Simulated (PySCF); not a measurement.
## Electronic structure of C5H13BO in real space

```csv
atom,x (Å),y (Å),z (Å)
B,0.3537,1.0527,-0.6732
C,1.8944,0.6871,-0.6055
H,2.0814,-0.3445,-0.9496
H,2.2719,0.7375,0.4306
H,2.5123,1.3612,-1.2157
C,-0.1699,2.2842,-1.5035
H,0.2959,3.2150,-1.1352
H,-1.2625,2.3989,-1.4665
H,0.1430,2.1952,-2.5580
O,-0.5867,0.3253,-0.0158
C,-0.3282,-0.8305,0.7637
C,-0.5824,-2.0680,-0.0782
C,-1.2138,-0.7692,1.9932
H,0.7285,-0.8297,1.0852
H,-1.6307,-2.0917,-0.4134
H,-0.3799,-2.9828,0.4988
H,0.0621,-2.0748,-0.9698
H,-1.0026,0.1383,2.5774
H,-2.2735,-0.7449,1.6966
H,-1.0506,-1.6453,2.6384
```

Geometry: PBE0-D3(BJ)/def2-SVP.

All numbers below come from PBE0/pcSseg-1, SCF density, gas phase, non-relativistic (PySCF).

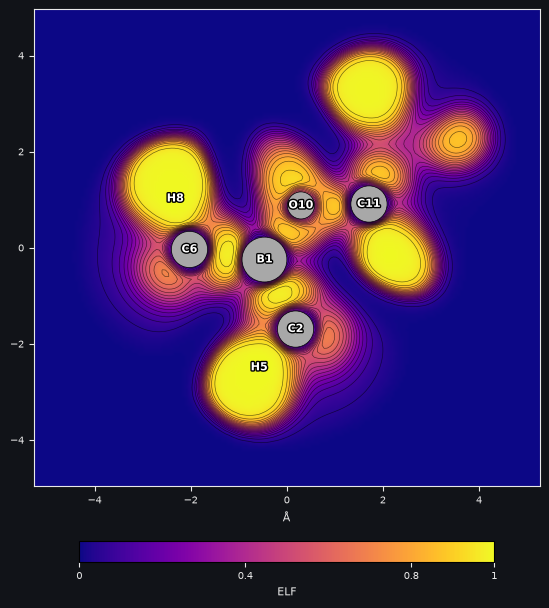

Figure 1. ELF on the plane of atoms B1, C2 and H5. Grey discs cover the atomic cores.

Q: Read the bonding off the picture.

A: The section cuts through B, C, H and O sites.
B–O (1.36 Å): the ELF peaks at about 0.90 between the atoms: a short, strongly polar bond.
C–O (1.42 Å): the ELF peaks at about 0.90 between the atoms (a polar covalent bond).
C–B (1.57 Å): the ELF peaks at about 1 between the atoms; a shared electron pair.
C–H (1.10 Å): the ELF climbs to about 1 towards the hydrogen, as it does in any bond to H: a covalent bond by its length.
The ELF also peaks beside O10, away from the bonds: lone-pair regions.

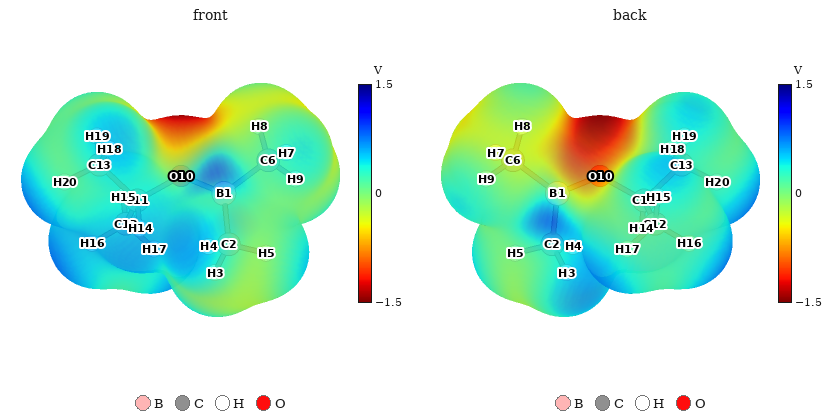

Figure 2. The electrostatic potential painted on the density surface at 0.002 e/bohr³, seen from the front and from behind; red is negative and blue positive.

Q: Where is the surface potential most negative and most positive?

A: The most negative region (about −1.4 V) lies over O10, the most positive (about +0.8 V) over B1, H16 and H20. O10 is a likely acceptor of a hydrogen bond.

Q: What dipole moment does the calculation give?

A: Its dipole moment is 1.50 D.

The PBE0/pcSseg-1 NMR shielding run behind this (20 atoms in its input) took 52 s of wall time on one thread of Arm Neoverse V1, with a peak memory of 1 GiB. The host was shared, so the time is rough.
